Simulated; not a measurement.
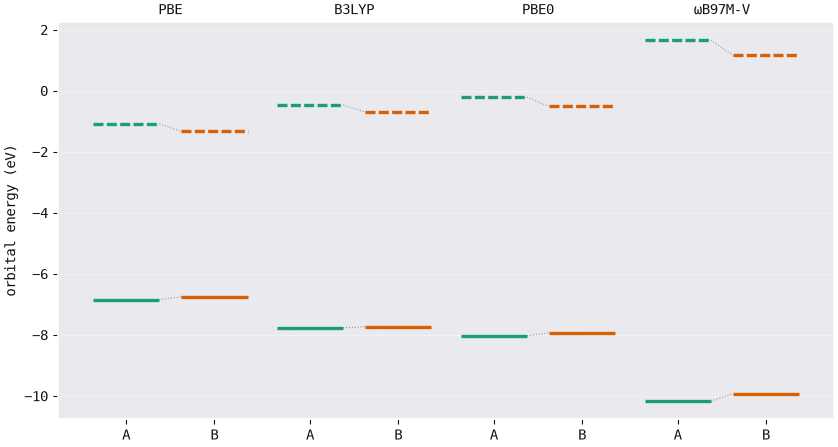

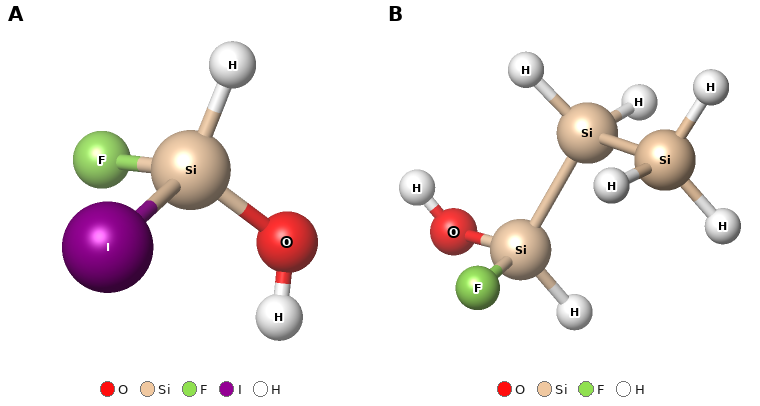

One change: A, SiH₂OIF (SMILES O[Si@@H](F)I), becomes B, Si₃H₇OF (SMILES O[Si@H](F)[SiH2][SiH3]). I on Si is replaced by Si₂H₅. HOMO (solid) and LUMO (dashed) computed in def2-TZVPP at PBE0-D4/def2-TZVP geometries, both minima by their frequencies, gas phase. Empty levels above zero depend strongly on the basis.

> What does the change do to HOMO and LUMO?

PBE: the HOMO rises by 0.09 eV, the LUMO falls by 0.24 eV, and the separation goes from 5.75 to 5.43 eV. B3LYP: the HOMO rises by 0.03 eV, the LUMO falls by 0.23 eV, and the separation goes from 7.30 to 7.03 eV. PBE0: the HOMO rises by 0.10 eV, the LUMO falls by 0.31 eV, and the separation goes from 7.82 to 7.42 eV. ωB97M-V: the HOMO rises by 0.24 eV, the LUMO falls by 0.50 eV, and the separation goes from 11.83 to 11.09 eV.

> Do the functionals agree on the effect?

They agree on the direction for both levels; the HOMO shift lies between 0.03 and 0.24 eV and the LUMO shift between −0.50 and −0.23 eV, while the separations themselves differ by up to 6.1 eV between functionals.

Caveats: core potentials past krypton; spin-orbit coupling is left out, and with I it can shift these values; one conformer of each flexible molecule.
